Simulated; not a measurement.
## C3H8N2Si: nudged elastic band

System: C3H8N2Si.
Method: RKS B3LYP-D4/STO-3G.

One setting was made poor on purpose. It belongs to a series of runs on one base structure; here: band between the two ends.

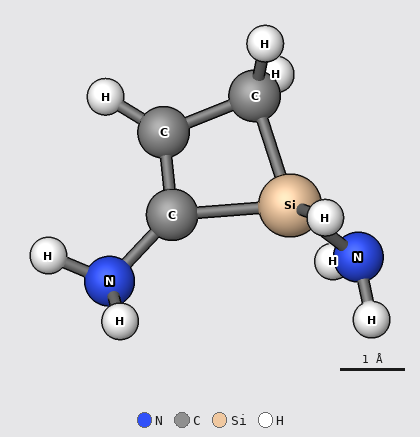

*The input geometry (ball-and-stick view, seen at a tilt).*

### The input
```yaml
crystal:
  periodic: [false, false, false]
  atoms:
    - { symbol: "N", position_ang: [0.443013, 0.324407, -2.231782] }
    - { symbol: C, position_ang: [0.480664, 0.047906, -0.816555] }
    - { symbol: C, position_ang: [1.091364, -0.965847, -0.148532] }
    - { symbol: C, position_ang: [0.620235, -0.833292, 1.32037] }
    - { symbol: Si, position_ang: [-0.379833, 0.66017, 0.730748] }
    - { symbol: "N", position_ang: [-2.120043, 0.534418, 0.933621] }
    - { symbol: H, position_ang: [0.478917, 1.362124, -2.408009] }
    - { symbol: H, position_ang: [1.284355, -0.090394, -2.711995] }
    - { symbol: H, position_ang: [1.779359, -1.731197, -0.533242] }
    - { symbol: H, position_ang: [1.432274, -0.648671, 2.042037] }
    - { symbol: H, position_ang: [0.035451, -1.695172, 1.681042] }
    - { symbol: H, position_ang: [-0.003677, 1.984045, 1.184725] }
    - { symbol: H, position_ang: [-2.518428, -0.319703, 0.476115] }
    - { symbol: H, position_ang: [-2.63665, 1.342007, 0.510158] }
basis:
  gaussian: { orbitals: STO-3G }
hamiltonian:
  xc: b3lyp
  dispersion: d4
neb:
  order_check: false
  images: 7
  f_tol: 0.03
  max_iterations: 60
  initial_path: idpp
  spring: 0.1
  final_atoms:
    - { symbol: "N", position_ang: [0.5366243, 0.35814257, -2.26555031] }
    - { symbol: C, position_ang: [0.5079944, 0.05636711, -0.85893758] }
    - { symbol: C, position_ang: [1.09197648, -0.96546099, -0.17720125] }
    - { symbol: C, position_ang: [0.55365765, -0.857076, 1.2688738] }
    - { symbol: Si, position_ang: [-0.39737855, 0.67026458, 0.6482678] }
    - { symbol: "N", position_ang: [-2.14857963, 0.71554636, 0.54206644] }
    - { symbol: H, position_ang: [0.51525081, 1.39666324, -2.43069944] }
    - { symbol: H, position_ang: [1.41612147, -0.00929196, -2.71284092] }
    - { symbol: H, position_ang: [1.79785493, -1.72300469, -0.54403309] }
    - { symbol: H, position_ang: [1.33128152, -0.69499553, 2.03314649] }
    - { symbol: H, position_ang: [-0.05282399, -1.72316165, 1.58154446] }
    - { symbol: H, position_ang: [0.01075192, 1.94505099, 1.20398706] }
    - { symbol: H, position_ang: [-2.6043037, 1.01354002, 1.43683358] }
    - { symbol: H, position_ang: [-2.57142663, -0.21178304, 0.30324398] }
```

Machine: 1 thread of Arm Neoverse V1, 24 GiB of memory available, shared host.

Run as:
```bash
dft run input.yaml --threads 1 --pin off --max-ram 2048MiB --backend cpu --events-out ev --progress --plain --runs-dir out
```

### Output
```
Engine: dft, aarch64-unknown-linux-gnu
Functional definition: B3LYP
  parameter a0 = 0.2
  parameter ax = 0.72
  parameter ac = 0.81
  exchange = (1 - a0 - ax)*slater_x + ax*b88_x + a0*exact_x
  correlation = (1 - ac)*vwn_rpa_c + ac*lyp_c
612 factors; integrals over basis functions are off by at most 1.4e-5 eV
mean field evaluation 1: about -13926.8808 eV, gradient 2.5e1 eV
mean field evaluation 2: about -13926.8965 eV, gradient 2.6e1 eV
mean field evaluation 4: about -13928.8033 eV, gradient 1.9e0 eV
mean field evaluation 8: about -13928.7253 eV, gradient 3.4e-2 eV
mean field -13928.72530135 eV, -511.8712135956 hartree, gradient 3.1e-5 eV, S^2 0.000000; 0 other end points of the search recorded, 0 dependent functions left out
the calculation of the forces begins
reference -13928.72552890 eV, -511.8712219577 hartree; 27, 27 occupied and 15, 15 virtual orbitals, 612 factors
612 factors; integrals over basis functions are off by at most 3.3e-5 eV
mean field evaluation 16: about -13926.8620 eV, gradient 2.5e1 eV
mean field -13928.70565683 eV, -511.8704916727 hartree, gradient 2.7e-5 eV, S^2 0.000000; 0 other end points of the search recorded, 0 dependent functions left out
[... from here on the field's lines of each further geometry are left out, up to the last ...]
NEB iter   1: max|band force component| = 1.501e0 eV/Å  barrier→ = 0.2612 eV  barrier← = 0.2419 eV  Δτ_max = 0.1196 Å  (212 SCF iters)
NEB iter   2: max|band force component| = 6.032e-1 eV/Å  barrier→ = 0.1615 eV  barrier← = 0.1423 eV  Δτ_max = 0.0801 Å  (187 SCF iters)
NEB iter   3: max|band force component| = 3.126e-1 eV/Å  barrier→ = 0.1473 eV  barrier← = 0.1280 eV  CI = image 4  Δτ_max = 0.0633 Å  (186 SCF iters)
NEB iter   4: max|band force component| = 2.505e-1 eV/Å  barrier→ = 0.1399 eV  barrier← = 0.1206 eV  CI = image 4  Δτ_max = 0.0457 Å  (191 SCF iters)
NEB iter   5: max|band force component| = 1.596e-1 eV/Å  barrier→ = 0.1367 eV  barrier← = 0.1175 eV  CI = image 4  Δτ_max = 0.0200 Å  (192 SCF iters)
the calculation of the forces begins
reference -13928.69061164 eV, -511.8699387723 hartree; 27, 27 occupied and 15, 15 virtual orbitals, 612 factors
613 factors; integrals over basis functions are off by at most 3.0e-5 eV
mean field evaluation 480: about -13928.6763 eV, gradient 7.2e-2 eV
mean field -13928.58823807 eV, -511.8661766131 hartree, gradient 8.6e-6 eV, S^2 0.000000; 1 other end points of the search recorded, 0 dependent functions left out
the calculation of the forces begins
reference -13928.58846292 eV, -511.8661848761 hartree; 27, 27 occupied and 15, 15 virtual orbitals, 613 factors
NEB iter   6: max|band force component| = 2.524e-2 eV/Å  barrier→ = 0.1354 eV  barrier← = 0.1161 eV  CI = image 4  Δτ_max = 0.0000 Å  (346 SCF iters)
```

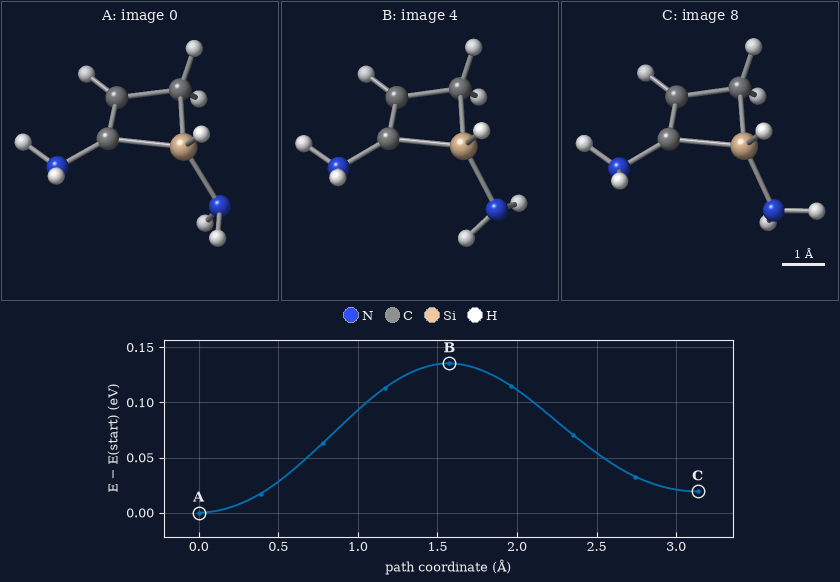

*Images of the last band (counted from 0; ball-and-stick, seen at a tilt) above the energy along the path; the line is a cubic interpolation that uses the forces.*

The highest image is number 4, 0.135 eV above the start and 0.116 eV above the end (the climbing image); the end lies 0.019 eV above the start. The path is 3.14 Å long. The band converged in 6 iterations.

```
Total energy: -13929.10570732 eV, -511.8851932570 hartree
Atom 0 at     0.493439     0.697126    -2.142908 Å, force    -0.001326    -0.001850    -0.004180 eV/Å
Atom 1 at     0.490616     0.203577    -0.790171 Å, force     0.006794    -0.001860    -0.013007 eV/Å
Atom 2 at     1.026215    -0.935254    -0.275433 Å, force     0.004864     0.007567     0.001954 eV/Å
Atom 3 at     0.534253    -0.994249     1.192471 Å, force     0.009530     0.006499    -0.008279 eV/Å
Atom 4 at    -0.361978     0.632096     0.809856 Å, force    -0.012175    -0.007855     0.008022 eV/Å
Atom 5 at    -2.149875     0.662364     0.841884 Å, force     0.002494     0.002143     0.016541 eV/Å
Atom 6 at     0.581436     1.745936    -2.160190 Å, force    -0.000611     0.001098     0.000801 eV/Å
Atom 7 at     1.315574     0.313341    -2.677860 Å, force     0.002203    -0.001143     0.000710 eV/Å
Atom 8 at     1.673902    -1.675726    -0.765107 Å, force    -0.002206    -0.001573     0.002055 eV/Å
Atom 9 at     1.341806    -0.962851     1.941477 Å, force     0.000897    -0.001945     0.001444 eV/Å
Atom 10 at    -0.101029    -1.867732     1.413011 Å, force    -0.003552     0.000264     0.002273 eV/Å
Atom 11 at     0.136476     1.811770     1.491281 Å, force     0.003291    -0.001236     0.000028 eV/Å
Atom 12 at    -2.489079    -0.226450     1.296559 Å, force    -0.015252     0.008512    -0.013569 eV/Å
Atom 13 at    -2.504755     0.566853    -0.146168 Å, force     0.005048    -0.008622     0.005206 eV/Å
Dipole moment:     0.198014     0.015893    -0.134538 e Å
this run last wrote the band of iteration 6 to [file]
```

### The last band as extended XYZ (Å, eV, eV/Å)
```
14
Properties=species:S:1:pos:R:3:forces:R:3 image=0 energy=-13929.24086
N     0.4430    0.3244   -2.2318   -0.0022   0.0012   0.0087
C     0.4807    0.0479   -0.8166   -0.0058   0.0015  -0.0018
C     1.0914   -0.9658   -0.1485    0.0087   0.0017  -0.0036
C     0.6202   -0.8333    1.3204   -0.0010   0.0026   0.0090
Si   -0.3798    0.6602    0.7307   -0.0058  -0.0058  -0.0022
N    -2.1200    0.5344    0.9336    0.0009  -0.0006  -0.0106
H     0.4789    1.3621   -2.4080    0.0023   0.0027  -0.0067
H     1.2844   -0.0904   -2.7120    0.0024  -0.0008  -0.0038
H     1.7794   -1.7312   -0.5332   -0.0005  -0.0015  -0.0004
H     1.4323   -0.6487    2.0420    0.0024  -0.0020   0.0006
H     0.0355   -1.6952    1.6810   -0.0023   0.0022   0.0008
H    -0.0037    1.9840    1.1847    0.0007  -0.0039  -0.0003
H    -2.5184   -0.3197    0.4761   -0.0003   0.0025   0.0045
H    -2.6366    1.3420    0.5102    0.0004   0.0002   0.0057
14
Properties=species:S:1:pos:R:3:forces:R:3 image=1 energy=-13929.22352
N     0.4559    0.4304   -2.2142   -0.0008  -0.0050  -0.0017
C     0.4817    0.0927   -0.8128    0.0012  -0.0003  -0.0015
C     1.0567   -0.9657   -0.1831    0.0066   0.0054   0.0023
C     0.5938   -0.8665    1.2923    0.0107  -0.0049   0.0013
Si   -0.3650    0.6706    0.7534    0.0129  -0.0025  -0.0006
N    -2.1105    0.5473    0.9574   -0.0237  -0.0175   0.0083
H     0.5227    1.4734   -2.3453   -0.0023  -0.0073  -0.0046
H     1.2842    0.0119   -2.7132    0.0022  -0.0071   0.0013
H     1.7160   -1.7417   -0.5956    0.0048  -0.0003   0.0027
H     1.4136   -0.7306    2.0156    0.0056   0.0056   0.0028
H    -0.0161   -1.7215    1.6277    0.0075   0.0026   0.0047
H     0.0375    1.9778    1.2340   -0.0087  -0.0068  -0.0077
H    -2.4528   -0.4080    0.6911   -0.0106  -0.0021  -0.0535
H    -2.6309    1.2007    0.3214   -0.0055   0.0403   0.0464
14
Properties=species:S:1:pos:R:3:forces:R:3 image=2 energy=-13929.17792
N     0.4665    0.5264   -2.1919   -0.0029  -0.0090  -0.0044
C     0.4815    0.1316   -0.8063   -0.0023   0.0022   0.0033
C     1.0386   -0.9575   -0.2139    0.0060   0.0046   0.0047
C     0.5690   -0.9068    1.2626    0.0160  -0.0044  -0.0014
Si   -0.3596    0.6662    0.7754    0.0036  -0.0013  -0.0040
N    -2.1217    0.5824    0.9506   -0.0177  -0.0388   0.0207
H     0.5436    1.5730   -2.2808   -0.0013  -0.0083  -0.0049
H     1.2911    0.1190   -2.7057    0.0033  -0.0099   0.0015
H     1.6895   -1.7266   -0.6520    0.0033  -0.0036   0.0052
H     1.3869   -0.8125    1.9945    0.0075   0.0075   0.0045
H    -0.0560   -1.7650    1.5605    0.0069   0.0063   0.0092
H     0.0880    1.9403    1.3042   -0.0120  -0.0020  -0.0150
H    -2.4289   -0.4220    0.9075   -0.0047  -0.0213  -0.0798
H    -2.6015    1.0224    0.1240   -0.0057   0.0780   0.0604
14
Properties=species:S:1:pos:R:3:forces:R:3 image=3 energy=-13929.12739
N     0.4786    0.6153   -2.1678   -0.0047  -0.0075  -0.0062
C     0.4837    0.1684   -0.7985   -0.0005   0.0018  -0.0017
C     1.0298   -0.9462   -0.2445    0.0049   0.0060   0.0066
C     0.5493   -0.9501    1.2293    0.0134   0.0020  -0.0069
Si   -0.3601    0.6520    0.7945   -0.0033  -0.0062   0.0011
N    -2.1397    0.6257    0.9105   -0.0051  -0.0256   0.0337
H     0.5620    1.6637   -2.2188   -0.0009  -0.0046  -0.0022
H     1.3017    0.2200   -2.6929    0.0025  -0.0073   0.0014
H     1.6796   -1.7013   -0.7082   -0.0003  -0.0036   0.0055
H     1.3624   -0.8897    1.9701    0.0045   0.0042   0.0044
H    -0.0829   -1.8158    1.4876    0.0011   0.0055   0.0090
H     0.1247    1.8810    1.3932   -0.0017   0.0034  -0.0127
H    -2.4459   -0.3612    1.1142   -0.0062  -0.0297  -0.0604
H    -2.5562    0.8089   -0.0400   -0.0038   0.0617   0.0284
14
Properties=species:S:1:pos:R:3:forces:R:3 image=5 energy=-13929.12585
N     0.5140    0.7730   -2.1181    0.0031   0.0024  -0.0023
C     0.5017    0.2337   -0.7834    0.0099  -0.0025  -0.0216
C     1.0274   -0.9273   -0.3084    0.0073   0.0069  -0.0037
C     0.5238   -1.0408    1.1512    0.0057   0.0057  -0.0067
Si   -0.3651    0.6044    0.8205   -0.0138  -0.0078   0.0124
N    -2.1466    0.6775    0.7677    0.0008   0.0147  -0.0128
H     0.6013    1.8217   -2.1014   -0.0009   0.0046   0.0036
H     1.3382    0.4051   -2.6608    0.0045   0.0048   0.0005
H     1.6735   -1.6520   -0.8232   -0.0010   0.0006  -0.0013
H     1.3253   -1.0361    1.9076   -0.0016  -0.0066  -0.0023
H    -0.1124   -1.9218    1.3349   -0.0046  -0.0047  -0.0052
H     0.1196    1.7389    1.5834    0.0012  -0.0081   0.0112
H    -2.5435   -0.0381    1.4319   -0.0207   0.0556   0.0272
H    -2.4699    0.3325   -0.1732    0.0102  -0.0656   0.0011
14
Properties=species:S:1:pos:R:3:forces:R:3 image=6 energy=-13929.17019
N     0.5425    0.8464   -2.0918    0.0059   0.0032  -0.0034
C     0.5161    0.2585   -0.7783    0.0096  -0.0039  -0.0192
C     1.0340   -0.9217   -0.3433    0.0094   0.0047  -0.0073
C     0.5156   -1.0907    1.1048    0.0003   0.0021  -0.0033
Si   -0.3710    0.5680    0.8264   -0.0072  -0.0105   0.0114
N    -2.1366    0.6677    0.7001   -0.0023   0.0136  -0.0268
H     0.6216    1.8941   -2.0376   -0.0015   0.0044   0.0050
H     1.3737    0.5018   -2.6388    0.0087   0.0084   0.0015
H     1.6817   -1.6281   -0.8807    0.0039   0.0016  -0.0024
H     1.3091   -1.1139    1.8696   -0.0023  -0.0075  -0.0045
H    -0.1213   -1.9785    1.2493   -0.0019  -0.0072  -0.0095
H     0.0810    1.6635    1.6622   -0.0071  -0.0083   0.0084
H    -2.5968    0.1913    1.5176   -0.0170   0.0743   0.0310
H    -2.4626    0.1125   -0.1306    0.0015  -0.0749   0.0190
14
Properties=species:S:1:pos:R:3:forces:R:3 image=7 energy=-13929.20812
N     0.5821    0.9137   -2.0678    0.0041   0.0019  -0.0051
C     0.5311    0.2751   -0.7794    0.0045  -0.0039  -0.0088
C     1.0510   -0.9162   -0.3782    0.0072   0.0024  -0.0054
C     0.5061   -1.1433    1.0517   -0.0033  -0.0010  -0.0015
Si   -0.3850    0.5221    0.8208   -0.0001  -0.0069   0.0057
N    -2.1358    0.6362    0.6591   -0.0055   0.0023  -0.0159
H     0.6360    1.9598   -1.9719   -0.0015   0.0019   0.0030
H     1.4333    0.6072   -2.6063    0.0096   0.0063   0.0028
H     1.7153   -1.5966   -0.9283    0.0071   0.0020  -0.0001
H     1.2847   -1.1951    1.8305   -0.0028  -0.0044  -0.0030
H    -0.1300   -2.0383    1.1488    0.0000  -0.0050  -0.0078
H     0.0338    1.5902    1.7071   -0.0064  -0.0035  -0.0012
H    -2.6327    0.4316    1.5607   -0.0052   0.0452   0.0147
H    -2.5029   -0.0756   -0.0181   -0.0078  -0.0374   0.0226
14
Properties=species:S:1:pos:R:3:forces:R:3 image=8 energy=-13929.22160
N     0.5877    0.5455   -2.2148   -0.0020  -0.0009   0.0020
C     0.5252    0.1194   -0.8418    0.0000   0.0042  -0.0019
C     1.0695   -0.9754   -0.2459   -0.0053  -0.0028  -0.0024
C     0.5076   -0.9825    1.1952    0.0078   0.0003   0.0034
Si   -0.3916    0.6202    0.6999   -0.0023  -0.0037  -0.0046
N    -2.1387    0.7233    0.5701    0.0028  -0.0021   0.0027
H     0.5966    1.5948   -2.2858    0.0011   0.0027  -0.0016
H     1.4654    0.1955   -2.6793    0.0023  -0.0007  -0.0014
H     1.7620   -1.7161   -0.6683   -0.0008   0.0008   0.0005
H     1.2749   -0.9114    1.9834    0.0000  -0.0013   0.0036
H    -0.1270   -1.8561    1.4185    0.0001   0.0018   0.0004
H     0.0394    1.8281    1.3750    0.0001  -0.0009   0.0011
H    -2.6030    0.9522    1.4807   -0.0030   0.0006  -0.0026
H    -2.5812   -0.1667    0.2417   -0.0007   0.0020   0.0008
```

### Key numbers

| quantity | value |
| --- | --- |
| outcome | converged |
| highest image above the start | 0.135 eV |
| highest image above the end | 0.116 eV |
| wall time | 2.7 min |
| peak memory | 0.12 GiB |

A deliberately poor setting: spring. Whether the highest image is a saddle point, and of what order, was not checked.
